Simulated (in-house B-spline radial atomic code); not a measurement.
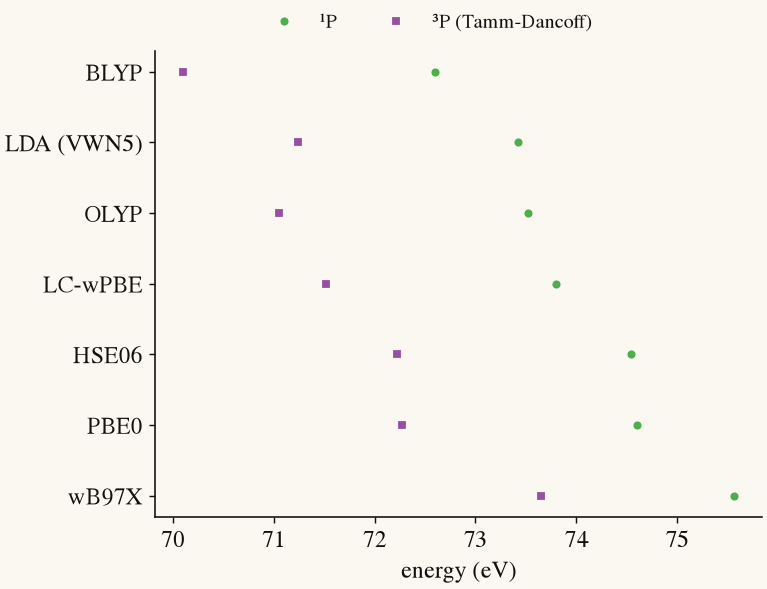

System: Ra¹⁰⁺ in [Xe] 4f14 5d10. All runs are linear response, scalar-relativistic (spin-free X2C), without spin-orbit coupling, computed with an in-house B-spline radial code. The plot shows the lowest ¹P (full response) and ³P (Tamm-Dancoff) excitations, 5d→6p, by BLYP, HSE06, LC-wPBE, LDA (VWN5), OLYP, PBE0 and wB97X.

### How do the methods compare?

The ¹P energy runs from 72.6 eV (BLYP) to 75.6 eV (wB97X), the ³P energy from 70.1 eV (BLYP) to 73.6 eV (wB97X). The gap between the two (full singlet less Tamm-Dancoff triplet) is smallest for wB97X (1.92 eV) and largest for BLYP (2.50 eV). Spin-orbit splitting, absent here, is large and would split and mix these terms.

Time and hardware: 7 timed runs behind this needed 6.3 to 14 s of wall time each (median 9.4 s), on one thread of Intel Xeon Platinum 8375C (Ice Lake). The hosts were shared with other jobs.
